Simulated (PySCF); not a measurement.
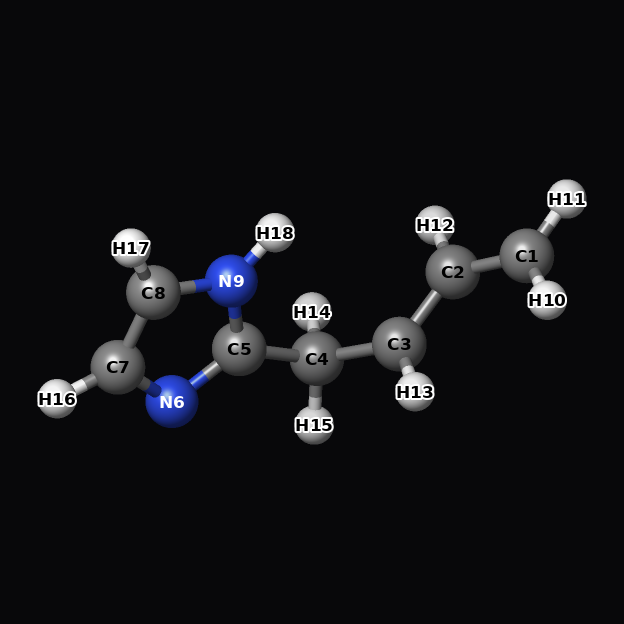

State: neutral, doublet. The computed structure is the end point of a GFN2-xTB optimisation. No frequency run is at hand to confirm it as a minimum. Method: UKS B3LYP, pcH-1 on C H N, non-relativistic (PySCF 2.14.0). Fermi-contact and spin-dipolar terms alone, no spin-orbit part.

### Which nucleus has the largest dipolar (anisotropic) hyperfine coupling?

13C at C3: principal values −51.9, −50.6, 102.5 MHz.

List the isotropic and dipolar parts for the nuclei with the largest dipolar parts, one of each equivalent set.

| atom | isotope | a_iso (MHz) | dipolar part (MHz) |
| --- | --- | --- | --- |
| C3 | 13C | 57.7 | −51.9, −50.6, 102.5 |
| C1 | 13C | 54.6 | −51.8, −50.0, 101.8 |
| C2 | 13C | −47.6 | −28.0, 11.0, 16.9 |
| H11 | 1H | −42.1 | −25.3, −0.3, 25.6 |
| H13 | 1H | −39.4 | −21.1, −2.3, 23.4 |
| H10 | 1H | −40.0 | −21.7, −1.6, 23.3 |
| H12 | 1H | 11.6 | −5.2, −1.1, 6.3 |
| C5 | 13C | 51.8 | −3.3, −2.9, 6.1 |

Run time: the PySCF run behind this (18 atoms in its input) took 89 s (wall time) on one thread of Arm Neoverse V2, with a peak memory of 0.98 GiB. The host was shared with other jobs, which can slow a run.
